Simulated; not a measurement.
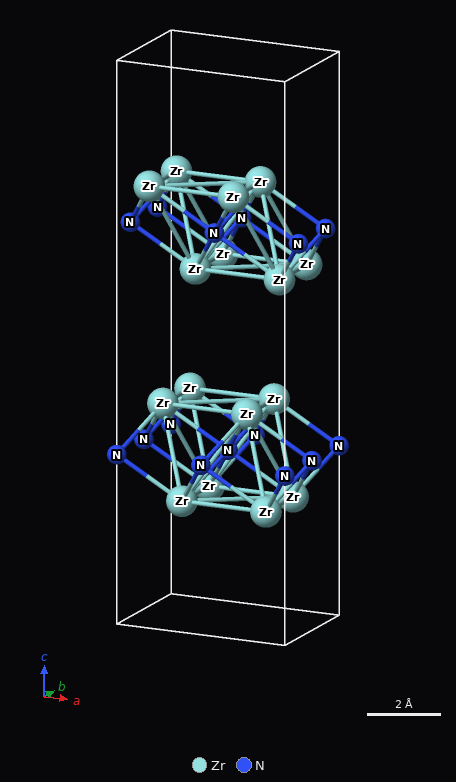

Fig. 1: The structure (ball-and-stick view of the 2 × 2 repeat of the cell, with the vacuum cut short, seen slightly off an axis).

## Single-point calculation of Zr2N

- system: Zr2N (slab, 6 atoms in the cell)
- method: DFT, PBE, dispersion d3bj, plane waves, PAW, PAW set soft_1

**Input file**
```yaml
crystal:
  lattice:
    - [3.2174033418, 0.0, 0.0]
    - [-1.6087016709, 2.7863530283, 0.0]
    - [0.0, 0.0, 22.4910054321]
  atoms:
    - { symbol: Zr, position: [0.3333333333, 0.6666666667, 0.311035571] }
    - { symbol: Zr, position: [0.6666666667, 0.3333333333, 0.2000799837] }
    - { symbol: "N", position: [0.0, 0.0, 0.2555577773] }
    - { symbol: Zr, position: [0.3333333333, 1.1666666667, 0.5909475889] }
    - { symbol: Zr, position: [0.6666666667, 0.8333333333, 0.4799920016] }
    - { symbol: "N", position: [0.0, 0.5, 0.5354697953] }
basis:
  ecutwfc: 420
kpoints:
  mp_grid: { grid: [12, 12, 1] }
hamiltonian:
  xc: pbe
  pseudopotentials: { kind: paw, paw: { folder: soft_1 } }
  dispersion: d3bj
scf:
  occupations: { method: gaussian, width: 0.1 }
  max_iter: 75
output:
  forces: true
  eigenvalues: true
efield:
  axis: 3
  dipole_correction: true
  ramp_width: 0.04
magnetization:
  spin_polarized: [1, 2]
```

Run on 1 thread of Arm Neoverse N1, 98 GiB of memory available, shared host.

Launch command:
```bash
dft run input.yaml --threads 1 --pin off --max-ram 3072MiB --backend cpu --events-out ev --progress --plain --runs-dir out
```

**Output**
```
Error: YAML parse error: error: line 32 column 19: expected string scalar
  --> <input>:32:19
   |
30 |   ramp_width: 0.04
31 | magnetization:
32 |   spin_polarized: [1, 2]
   |                   ^ expected string scalar
```

**What the run reported**

- outcome: refused by the program

The input was spoiled on purpose: a value of the wrong type (`magnetization.spin_polarized`). The program refused the input: “YAML parse error: error: line 32 column 19: expected string scalar --> <input>:32:19 | 30 | ramp_width: 0.04 31 | magnetization: 32 | spin_polarized: [1, 2] | ^ expected string scalar”
